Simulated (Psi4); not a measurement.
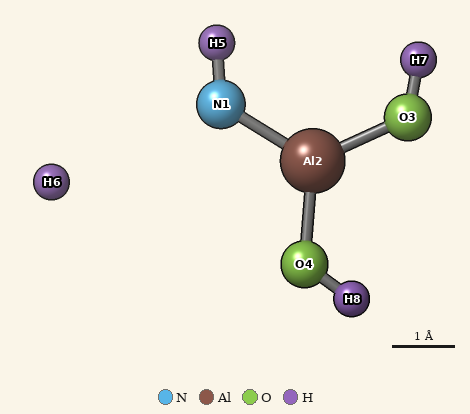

The structure as given in the input (ball-and-stick view, seen on its broad side; atoms are numbered from 1 in the order of the input). Sticks mark near contacts. Bond lengths as drawn: Al–N 1.76 Å, Al–O 1.69 Å, H–N 1.01 Å and H–O 0.95 to 0.96 Å.

AlNH4O2: single-point calculation (part 1 of 2)

System: AlNH4O2.
Method: PBE0/def2-TZVP, UKS, dispersion D4 (Psi4 1.11).

### Input file (alh4no2.py)
```python
import psi4

psi4.set_memory('1600 MB')
psi4.set_num_threads(1)
psi4.set_output_file('output.dat', False)

with open('alh4no2.xyz') as f:
    atoms = ''.join(f.readlines()[2:])
m = psi4.geometry('0 1\n' + atoms + 'symmetry c1')

psi4.set_options({
    'reference': 'uks',
    'guess_mix': True,
})

psi4.set_options({'reference': 'uhf', 'stability_analysis': 'follow', 'max_attempts': 5})
psi4.energy("scf/def2-TZVP")
psi4.set_options({'reference': 'uks', 'stability_analysis': 'none', 'guess': 'read', 'guess_mix': False})

e_tot = psi4.energy("pbe0-d4/def2-TZVP")
print(f'pbe0-d4/def2-TZVP energy: {e_tot:.10f} Eh')
for k, v in sorted(psi4.core.scalar_variables().items()):
    print(f'{k:45s} {v:18.10f}')
```

### File alh4no2.xyz
```
8
AlH4NO2
N      1.385036     0.788688    -0.418411
Al     1.860336    -0.896512    -0.592611
O      3.407836    -1.388312    -1.078311
O      0.698336    -2.078312    -0.253211
H      1.971236     1.587788    -0.586411
H     -1.372600     1.662000     0.447700
H      4.125436    -0.796012    -1.290111
H      0.885636    -3.012012    -0.326211
```

Launch command:
```bash
python alh4no2.py
```

### The program's output
```
Psi4 1.11 release

   => Loading Basis Set <=

    Name: DEF2-TZVP
    Role: ORBITAL
    Keyword: BASIS

         ---------------------------------------------------------
                                   SCF
                              UHF Reference
                        1 Threads,   1525 MiB Core
         ---------------------------------------------------------

  ==> Geometry <==

    Molecular point group: c1
    Full point group: C1

    Geometry (in Angstrom), charge = 0, multiplicity = 1:

       Center              X                  Y                   Z               Mass
    ------------   -----------------  -----------------  -----------------  -----------------
         N           -0.444969922768     1.686753183771     0.164856461767    14.003074004430
         AL           0.030330077232     0.001553183771    -0.009343538233    26.981538530000
         O            1.577830077232    -0.490246816229    -0.495043538233    15.994914619570
         O           -1.131669922768    -1.180246816229     0.330056461767    15.994914619570
         H            0.141230077232     2.485853183771    -0.003143538233     1.007825032230
         H           -3.202605922768     2.560065183771     1.030967461767     1.007825032230
         H            2.295430077232     0.102053183771    -0.706843538233     1.007825032230
         H           -0.944369922768    -2.113946816229     0.257056461767     1.007825032230

  Running in c1 symmetry.

  Rotational constants: A =      0.21845  B =      0.18030  C =      0.09877 [cm^-1]
  Rotational constants: A =   6548.94737  B =   5405.24703  C =   2961.19314 [MHz]
  Nuclear repulsion =  157.125423843855515

  Charge       = 0
  Multiplicity = 1
  Electrons    = 40
  Nalpha       = 20
  Nbeta        = 20

  ==> Algorithm <==

  SCF Algorithm Type is DF.
  DIIS enabled.
  MOM disabled.
  Fractional occupation disabled.
  Guess Type is SAD.
  Energy threshold   = 1.00e-06
  Density threshold  = 1.00e-06
  Integral threshold = 1.00e-12

  ==> Primary Basis <==

  Basis Set: DEF2-TZVP
    Blend: DEF2-TZVP
    Number of shells: 62
    Number of basis functions: 154
    Number of Cartesian functions: 174
    Spherical Harmonics?: true
    Max angular momentum: 3

   => Loading Basis Set <=

    Name: (DEF2-TZVP AUX)
    Role: JKFIT
    Keyword: DF_BASIS_SCF

  ==> Integral Setup <==

  DFHelper Memory: AOs need 0.079 GiB; user supplied 1.118 GiB.
  SCF_SUBTYPE=INCORE selected. In-core MEM_DF algorithm will be used.
  Using in-core AOs.

  ==> MemDFJK: Density-Fitted J/K Matrices <==

    J tasked:                   Yes
    K tasked:                   Yes
    wK tasked:                   No
    Memory [MiB]:              1144
    Algorithm:                 Core
    Schwarz Cutoff:           1E-12
    Mask sparsity (%):       5.0599
    Fitting Condition:        1E-10

   => Auxiliary Basis Set <=

  Basis Set: (DEF2-TZVP AUX)
    Blend: DEF2-UNIVERSAL-JKFIT
    Number of shells: 137
    Number of basis functions: 431
    Number of Cartesian functions: 514
    Spherical Harmonics?: true
    Max angular momentum: 4

  Minimum eigenvalue in the overlap matrix is 3.5385163399E-03.
  Reciprocal condition number of the overlap matrix is 6.4150309607E-04.
    Using symmetric orthogonalization.

  ==> Pre-Iterations <==

  SCF Guess: Superposition of Atomic Densities via on-the-fly atomic UHF (no occupation information).

   -------------------------
    Irrep   Nso     Nmo
   -------------------------
     A        154     154
   -------------------------
    Total     154     154
   -------------------------

  ==> Iterations <==

                           Total Energy        Delta E     RMS |[F,P]|

   @DF-UHF iter SAD:  -446.65711062481552   -4.46657e+02   0.00000e+00
  Mixing beta HOMO/LUMO orbitals (20,21)
   @DF-UHF iter   1:  -447.82240730617082   -1.16530e+00   6.41704e-03 ADIIS/DIIS
   @DF-UHF iter   2:  -447.52798775997485    2.94420e-01   7.37996e-03 ADIIS/DIIS
   @DF-UHF iter   3:  -447.34842568351320    1.79562e-01   9.50983e-03 ADIIS/DIIS
   @DF-UHF iter   4:  -448.24166757622652   -8.93242e-01   2.10564e-03 ADIIS/DIIS
   @DF-UHF iter   5:  -448.33723882671825   -9.55713e-02   1.64511e-03 ADIIS/DIIS
   @DF-UHF iter   6:  -448.36979544187591   -3.25566e-02   7.63176e-04 ADIIS/DIIS
   @DF-UHF iter   7:  -448.37664512683534   -6.84968e-03   5.11123e-04 ADIIS/DIIS
   @DF-UHF iter   8:  -448.38134640514625   -4.70128e-03   3.95873e-05 DIIS
   @DF-UHF iter   9:  -448.38141715725993   -7.07521e-05   1.58684e-05 DIIS
   @DF-UHF iter  10:  -448.38143264570874   -1.54884e-05   1.13475e-05 DIIS
   @DF-UHF iter  11:  -448.38144259607640   -9.95037e-06   1.02714e-05 DIIS
   @DF-UHF iter  12:  -448.38145450006476   -1.19040e-05   1.34829e-05 DIIS
   @DF-UHF iter  13:  -448.38144628040635    8.21966e-06   6.21061e-06 DIIS
   @DF-UHF iter  14:  -448.38144872214866   -2.44174e-06   1.30521e-06 DIIS
   @DF-UHF iter  15:  -448.38144887252139   -1.50373e-07   4.52449e-07 DIIS
  Energy and wave function converged.

    Negative totally symmetric eigenvalue detected: -0.295271
    Wavefunction unstable!
    Lowest UHF->UHF stability eigenvalues:
       A -0.295271

    Rotating orbitals by 0.5 * pi / 2 radians along unstable eigenvector.
    Running SCF again with the rotated orbitals.
   @DF-UHF iter  16:  -448.39885100638094   -4.48399e+02   1.75727e-03 ADIIS/DIIS
   @DF-UHF iter  17:  -448.51242510986225   -1.13574e-01   8.62461e-04 ADIIS/DIIS
   @DF-UHF iter  18:  -448.52875321404349   -1.63281e-02   3.00682e-04 ADIIS/DIIS
   @DF-UHF iter  19:  -448.53186972231117   -3.11651e-03   9.44911e-05 DIIS
   @DF-UHF iter  20:  -448.53227988595455   -4.10164e-04   5.95411e-05 DIIS
   @DF-UHF iter  21:  -448.53249018975464   -2.10304e-04   4.63529e-05 DIIS
   @DF-UHF iter  22:  -448.53269836924966   -2.08179e-04   3.77225e-05 DIIS
   @DF-UHF iter  23:  -448.53288165105897   -1.83282e-04   3.59871e-05 DIIS
   @DF-UHF iter  24:  -448.53303534392876   -1.53693e-04   3.55668e-05 DIIS
   @DF-UHF iter  25:  -448.53334961736238   -3.14273e-04   3.50772e-05 DIIS
   @DF-UHF iter  26:  -448.53400231735668   -6.52700e-04   3.44566e-05 DIIS
   @DF-UHF iter  27:  -448.53414417390019   -1.41857e-04   3.31376e-05 DIIS
   @DF-UHF iter  28:  -448.53588161955724   -1.73745e-03   8.97030e-05 DIIS
   @DF-UHF iter  29:  -448.53561719656904    2.64423e-04   4.72396e-05 DIIS
   @DF-UHF iter  30:  -448.53656794052836   -9.50744e-04   1.00463e-04 ADIIS/DIIS
   @DF-UHF iter  31:  -448.53493623907178    1.63170e-03   3.73055e-04 ADIIS/DIIS
   @DF-UHF iter  32:  -448.53546026291770   -5.24024e-04   3.22913e-04 ADIIS/DIIS
   @DF-UHF iter  33:  -448.53566768830990   -2.07425e-04   3.00685e-04 ADIIS/DIIS
   @DF-UHF iter  34:  -448.53570609993847   -3.84116e-05   2.96095e-04 ADIIS/DIIS
   @DF-UHF iter  35:  -448.53616689331830   -4.60793e-04   2.36670e-04 ADIIS/DIIS
   @DF-UHF iter  36:  -448.53695025523018   -7.83362e-04   2.92787e-05 DIIS
   @DF-UHF iter  37:  -448.53702848122293   -7.82260e-05   7.47546e-05 DIIS
   @DF-UHF iter  38:  -448.53711853012118   -9.00489e-05   1.99744e-05 DIIS
   @DF-UHF iter  39:  -448.53712605743931   -7.52732e-06   1.00695e-06 DIIS
   @DF-UHF iter  40:  -448.53712611942655   -6.19872e-08   4.38171e-07 DIIS
    Wavefunction stable under totally symmetric rotations.
    Lowest totally symmetric eigenvalue: 0.009982
    Lowest UHF->UHF stability eigenvalues:
       A 0.009982

    Stability analysis over.

  ==> Post-Iterations <==

   @Spin Contamination Metric:   1.007055709E+00
   @S^2 Expected:                0.000000000E+00
   @S^2 Observed:                1.007055709E+00
   @S   Expected:                0.000000000E+00
   @S   Observed:                0.000000000E+00

    Orbital Energies [Eh]
    ---------------------

    Alpha Occupied:

       1A    -58.463030     2A    -20.538335     3A    -20.533619
       4A    -15.536333     5A     -4.880115     6A     -3.196980
       7A     -3.195818     8A     -3.194658     9A     -1.309898
      10A     -1.298050    11A     -1.003415    12A     -0.696118
      13A     -0.671333    14A     -0.585283    15A     -0.532338
      16A     -0.520129    17A     -0.509630    18A     -0.489293
      19A     -0.475913    20A     -0.404052

    Alpha Virtual:

      21A      0.045020    22A      0.089100    23A      0.140593
      24A      0.165732    25A      0.173494    26A      0.189047
      27A      0.220832    28A      0.251052    29A      0.309582
      30A      0.352539    31A      0.359306    32A      0.383236
      33A      0.389379    34A      0.390866    35A      0.398160
      36A      0.460706    37A      0.496493    38A      0.582655
      39A      0.601795    40A      0.626403    41A      0.653448
      42A      0.680146    43A      0.687797    44A      0.688583
      45A      0.697260    46A      0.718734    47A      0.735166
      48A      0.765235    49A      0.808424    50A      0.860718
      51A      0.884934    52A      0.911854    53A      0.933412
      54A      0.942469    55A      0.947946    56A      0.988775
      57A      0.991043    58A      1.016080    59A      1.022654
      60A      1.036153    61A      1.060457    62A      1.240685
      63A      1.344461    64A      1.351161    65A      1.364727
      66A      1.395717    67A      1.599320    68A      1.610634
      69A      1.623927    70A      1.627363    71A      1.657642
      72A      1.673398    73A      1.697084    74A      1.773997
      75A      1.823443    76A      1.885263    77A      1.922730
      78A      1.966832    79A      2.080612    80A      2.097018
      81A      2.181484    82A      2.227573    83A      2.240227
      84A      2.254649    85A      2.280846    86A      2.289264
      87A      2.372928    88A      2.389584    89A      2.474180
      90A      2.501362    91A      2.504497    92A      2.575736
      93A      2.614333    94A      2.633804    95A      2.677391
      96A      2.710751    97A      2.805971    98A      2.876231
      99A      2.942139   100A      3.112784   101A      3.126374
     102A      3.134411   103A      3.161711   104A      3.237605
     105A      3.324970   106A      3.528498   107A      3.562777
     108A      3.737034   109A      3.865612   110A      4.222851
     111A      4.240946   112A      4.323133   113A      4.347948
     114A      4.366709   115A      4.467359   116A      4.690595
     117A      4.770794   118A      5.041653   119A      5.162929
     120A      5.245675   121A      5.417071   122A      5.480482
     123A      5.578675   124A      5.606259   125A      5.616030
     126A      5.616082   127A      5.622381   128A      5.635584
     129A      5.638305   130A      5.673748   131A      5.892446
     132A      5.903691   133A      5.932849   134A      5.952916
     135A      5.965285   136A      6.761520   137A      6.812767
     138A      6.865285   139A      6.943787   140A      7.012352
     141A      7.068450   142A      7.088319   143A      7.168320
     144A      7.258339   145A      7.309155   146A      7.547121
     147A      7.633853   148A      8.641069   149A      9.900990
     150A     10.468744   151A     10.498823   152A     32.957282
     153A     45.011975   154A     45.046005

    Beta Occupied:

       1A    -58.462832     2A    -20.538361     3A    -20.533762
       4A    -15.563045     5A     -4.879755     6A     -3.197805
       7A     -3.195162     8A     -3.194248     9A     -1.310126
      10A     -1.298370    11A     -1.121969    12A     -0.697529
      13A     -0.671921    14A     -0.610615    15A     -0.535170
      16A     -0.521999    17A     -0.520118    18A     -0.496316
      19A     -0.490701    20A     -0.442904

    Beta Virtual:

      21A      0.073863    22A      0.095550    23A      0.119592
      24A      0.139435    25A      0.166305    26A      0.186441
      27A      0.223135    28A      0.249139    29A      0.312779
      30A      0.341561    31A      0.348962    32A      0.369743
      33A      0.382381    34A      0.386937    35A      0.454992
      36A      0.477792    37A      0.535753    38A      0.543012
      39A      0.585830    40A      0.593037    41A      0.639679
      42A      0.677756    43A      0.686548    44A      0.686683
      45A      0.689132    46A      0.714705    47A      0.733560
      48A      0.758150    49A      0.806965    50A      0.859458
      51A      0.884751    52A      0.911346    53A      0.911969
      54A      0.934642    55A      0.948686    56A      0.985715
      57A      0.987266    58A      0.998165    59A      1.009520
      60A      1.032152    61A      1.059452    62A      1.225961
      63A      1.320491    64A      1.339404    65A      1.349191
      66A      1.388459    67A      1.583099    68A      1.604002
      69A      1.655072    70A      1.668015    71A      1.737811
      72A      1.755443    73A      1.760681    74A      1.770922
      75A      1.828160    76A      1.880425    77A      1.914371
      78A      1.966215    79A      2.076664    80A      2.095597
      81A      2.177271    82A      2.226308    83A      2.238154
      84A      2.253661    85A      2.263697    86A      2.286836
      87A      2.363088    88A      2.386908    89A      2.465079
      90A      2.485149    91A      2.501857    92A      2.552322
      93A      2.602498    94A      2.670467    95A      2.682879
      96A      2.710681    97A      2.805944    98A      2.871613
      99A      2.931874   100A      3.112005   101A      3.125568
     102A      3.133336   103A      3.152331   104A      3.232873
     105A      3.324601   106A      3.509722   107A      3.557744
     108A      3.734993   109A      3.865510   110A      4.221446
     111A      4.240156   112A      4.280314   113A      4.304526
     114A      4.319808   115A      4.434845   116A      4.648991
     117A      4.761315   118A      4.971959   119A      5.098518
     120A      5.180544   121A      5.403255   122A      5.455198
     123A      5.578313   124A      5.605998   125A      5.615649
     126A      5.615826   127A      5.621462   128A      5.635158
     129A      5.637958   130A      5.673452   131A      5.892088
     132A      5.903433   133A      5.929628   134A      5.945980
     135A      5.963190   136A      6.761292   137A      6.812478
     138A      6.864950   139A      6.943379   140A      7.012262
     141A      7.068142   142A      7.087936   143A      7.168083
     144A      7.258448   145A      7.309207   146A      7.547086
     147A      7.633816   148A      8.641049   149A      9.900452
     150A     10.468868   151A     10.498931   152A     32.941020
     153A     45.011924   154A     45.045980

    Final Occupation by Irrep:
              A
    DOCC [    20 ]
    SOCC [     0 ]
    NA   [    20 ]
    NB   [    20 ]

  @DF-UHF Final Energy:  -448.53712611942655

   => Energetics <=

    Nuclear Repulsion Energy =            157.1254238438555149
    One-Electron Energy =                -935.0081810760322014
    Two-Electron Energy =                 329.3456311127501408
    Total Energy =                       -448.5371261194265458

  UHF NO Occupations:
  HONO-2 :   18  A 1.9995137
  HONO-1 :   19  A 1.9974634
  HONO-0 :   20  A 1.0000182
  LUNO+0 :   21  A 0.9999818
  LUNO+1 :   22  A 0.0025366
  LUNO+2 :   23  A 0.0004863
  LUNO+3 :   24  A 0.0004829

Computation Completed

Properties will be evaluated at   0.000000,   0.000000,   0.000000 [a0]

Properties computed using the SCF density matrix

 Multipole Moments:

 ------------------------------------------------------------------------------------
     Multipole            Electronic (a.u.)      Nuclear  (a.u.)        Total (a.u.)
 ------------------------------------------------------------------------------------

 L = 1.  Multiply by 2.5417464519 to convert [e a0] to [Debye]
 Dipole X            :          2.6290436           -1.6280612            1.0009823
 Dipole Y            :         -2.5802073            2.8299392            0.2497319
 Dipole Z            :         -0.8541636            0.5492857           -0.3048779
 Magnitude           :                                                    1.0757705

 ------------------------------------------------------------------------------------

	total time  =         20 seconds =       0.33 minutes

   => Loading Basis Set <=
```

Run time: the Psi4 run behind this (8 atoms in its input) took 38 s (wall time) on one thread of AMD EPYC 7R43 (Zen 3). The host was shared, so the time is rough.
